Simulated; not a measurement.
## A ladder of methods for CH6FNSn (SMILES [CH3][SnH]([NH2])[F])

CH6FNSn has 10 atoms, charge 0, and is taken as a singlet. As SMILES, `[CH3][SnH]([NH2])[F]`. The shape is that of a PBE0-D4/def2-TZVP optimisation. This is one conformer, not always the lowest.

Each level gives the electronic atomisation energy (eV). The values are calculated. Electronic energies at fixed atoms, without zero-point motion or spin-orbit coupling.

```csv
level,kind,program,value (eV),less CCSD(T)/def2-SVP,CPU time (all runs)
SVWN5/def2-SVP (core potential),LDA,unnamed code,38.65,+7.03,7.6 s
PBE/def2-SVP (core potential),GGA,unnamed code,34.01,+2.39,11 s
r2SCAN/def2-SVP (core potential),meta-GGA,unnamed code,33.46,+1.84,26 s
BHLYP/def2-SVP (core potential),global hybrid,unnamed code,32.33,+0.71,14 s
wB97M-V/def2-SVP (core potential),range-separated hybrid,unnamed code,34.04,+2.42,2 min
wB97X/def2-SVP (core potential),range-separated hybrid,unnamed code,33.83,+2.21,47 s
CCSD(T)/def2-SVP (core potential),coupled cluster or CI,unnamed code,31.62,0.00,53 s
CCSD/def2-SVP (core potential),coupled cluster or CI,unnamed code,31.32,-0.30,36 s
```

Differences are taken from CCSD(T)/def2-SVP (core potential) for orientation; it has basis-set and higher-order errors of its own. Correlated wave functions underbind in double-zeta sets. The values span 31.32 to 38.65 eV. In the correlated wave-function rows the outer d shell of Sn is correlated, in sets not made for it. Times are those of the runs behind each value, whatever else they computed, on shared processors: orders of magnitude only.

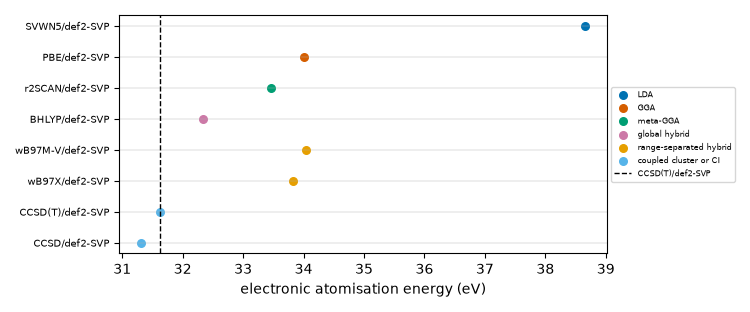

The values of the table, level by level.

Hardware for the timed runs behind this: one thread of Arm Neoverse V2. The hosts were shared with other jobs. The program was a development build.
